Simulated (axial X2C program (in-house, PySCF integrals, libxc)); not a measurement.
**Relativistic diatomic calculation, with input and output: BhH**

System: BhH, single determinant with M_S = 3 and |Λ| = 0 (not the lowest found).
Method: PBE0, spin-free X2C-1e, Bh dyall-cv3z, H dyall-v3z (cores contracted) (axial X2C program (in-house, PySCF integrals, libxc)).

### The input
```
{"zs": [107, 1], "q": 0, "bas": ["dyall-cv3z", "dyall-v3z"], "levels": ["PBE0", "HF", "B3LYP"], "cc": true, "r0": 1.73, "thr": -1.0, "nmax": 90, "npts": 10, "nst": 2, "ntry": 6}
```

The line is the task of a batch: nuclear charges, charge, bases, the levels to run, a first guess of the distance and further settings. This report covers PBE0 without spin-orbit coupling. The log is that of the reference distance 1.688 Å.

The run was one of a batch that the task file lists, launched with:
```bash
python <driver script> task.json out
```

### Log
```
spin-free X2C-1e  PBE0
basis functions 238  fitting functions 1036  grid points 5066
iter        total energy     max residual
   1     -41563.018575167     1.83e+01
   2     -41564.086667304     1.48e+01
   3     -41565.053025658     9.71e-01
   4     -41565.229277194     1.71e+00
   5     -41565.283996708     4.87e-01
   6     -41565.293021866     1.74e-01
   7     -41565.295421448     1.05e-01
   8     -41565.295985711     3.68e-02
   9     -41565.296222004     2.56e-02
  10     -41565.296294658     1.86e-02
  11     -41565.296322636     1.12e-02
  12     -41565.296332458     5.14e-03
  13     -41565.296334339     2.09e-03
  14     -41565.296334800     6.27e-04
  15     -41565.296334892     5.45e-04
  16     -41565.296334908     3.31e-04
  17     -41565.296334912     4.75e-05
  18     -41565.296334912     3.65e-05
  19     -41565.296334912     1.85e-05
converged
one-electron -56123.02576771  Coulomb 15177.59562893  exact exchange -160.24612469  xc functional -493.16388753  nuclear repulsion 33.54381610
```

### The points of the curve

| R (Å) | E (hartree) | dipole (D; origin at the first atom, positive when the second is positive) | highest filled (eV) | lowest empty (eV) |
| --- | --- | --- | --- | --- |
| 1.469 | −41565.257827 | 0.74 | −3.78 | −3.84 |
| 1.536 | −41565.275315 | 0.58 | −3.90 | −3.77 |
| 1.587 | −41565.284702 | 0.44 | −3.99 | −3.73 |
| 1.637 | −41565.291560 | 0.30 | −4.08 | −3.69 |
| 1.688 | −41565.296335 | 0.15 | −4.18 | −3.66 |
| 1.747 | −41565.299818 | −0.03 | −4.29 | −3.63 |
| 1.806 | −41565.301531 | −0.21 | −4.41 | −3.60 |
| 1.882 | −41565.301790 | −0.45 | −4.56 | −3.57 |
| 1.975 | −41565.300061 | −0.72 | −4.75 | −3.54 |

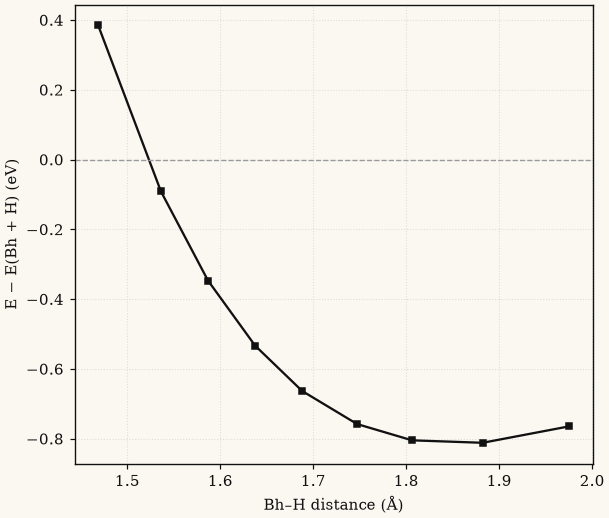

Fig. 1: Energy at 9 bond lengths, for one set of occupations held fixed; the line joins the points. A polynomial of degree 4 through 6 points gives rₑ = 1.854 Å, ωₑ = 1504 cm⁻¹, ωₑxₑ = 48 cm⁻¹ and Bₑ = 4.885 cm⁻¹. The minimum lies 0.82 eV below Bh + H, each computed as one determinant at the same level.

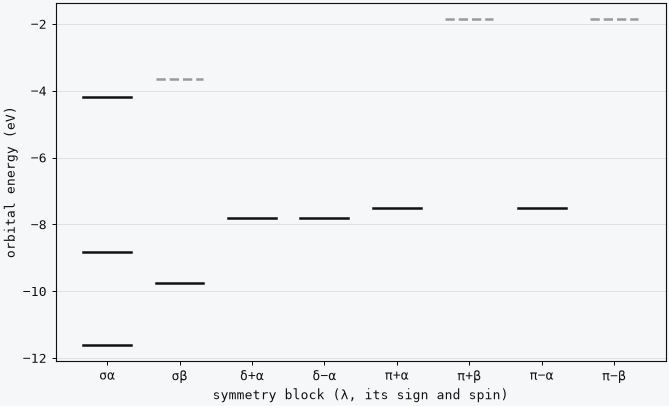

Fig. 2: Orbital energies near the frontier at 1.69 Å, filled (solid) and empty (dashed); a label such as π−α means λ = −1 and α spin. The highest filled orbital (σα; 60 % Bh p, 18 % Bh d) lies at −4.18 eV, the lowest empty one (σβ; 49 % Bh s, 39 % Bh d) at −3.66 eV.

### Key numbers

- outcome: converged
- bond length rₑ: 1.854 Å
- ωₑ: 1504 cm⁻¹
- energy at the minimum: −41565.30191 hartree
- depth below the fragments: 0.82 eV
- largest ⟨S²⟩ along the curve: 12.01
- hardware: 1 thread of AMD EPYC (Zen 5), 64 GiB of memory available, shared host
- wall time: 8.2 s
- peak memory: 0.61 GiB

### Notes

To bear in mind: 9 of the 10 points asked for were kept; at some distances an empty level lies below a filled one, since the occupations are held fixed.
